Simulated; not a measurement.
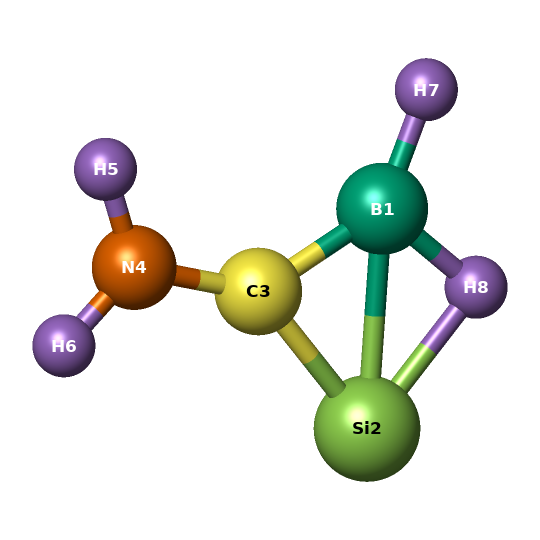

Atoms carry their numbers in the input. The geometry was computed by an optimisation with PBE-D4/def2-SVP. No frequency run is at hand to confirm it as a minimum.

Estimate the angles B1–Si2–C3, B1–Si2–H8, B1–C3–Si2, B1–C3–N4, Si2–B1–H8, Si2–C3–N4, C3–B1–H7, C3–B1–H8, C3–N4–H5, C3–N4–H6, H5–N4–H6, H7–B1–H8.

| angle | degrees |
| --- | --- |
| B1–Si2–C3 | 43.2 |
| B1–Si2–H8 | 37.5 |
| B1–C3–Si2 | 79.5 |
| B1–C3–N4 | 137.3 |
| Si2–B1–H8 | 54.0 |
| Si2–C3–N4 | 143.2 |
| C3–B1–H7 | 140.9 |
| C3–B1–H8 | 111.3 |
| C3–N4–H5 | 121.4 |
| C3–N4–H6 | 122.0 |
| H5–N4–H6 | 116.5 |
| H7–B1–H8 | 107.8 |

The run behind this (8 atoms in its input) took 25 s on 2 threads of Arm Neoverse V1. The host was shared, and the program was a development build.
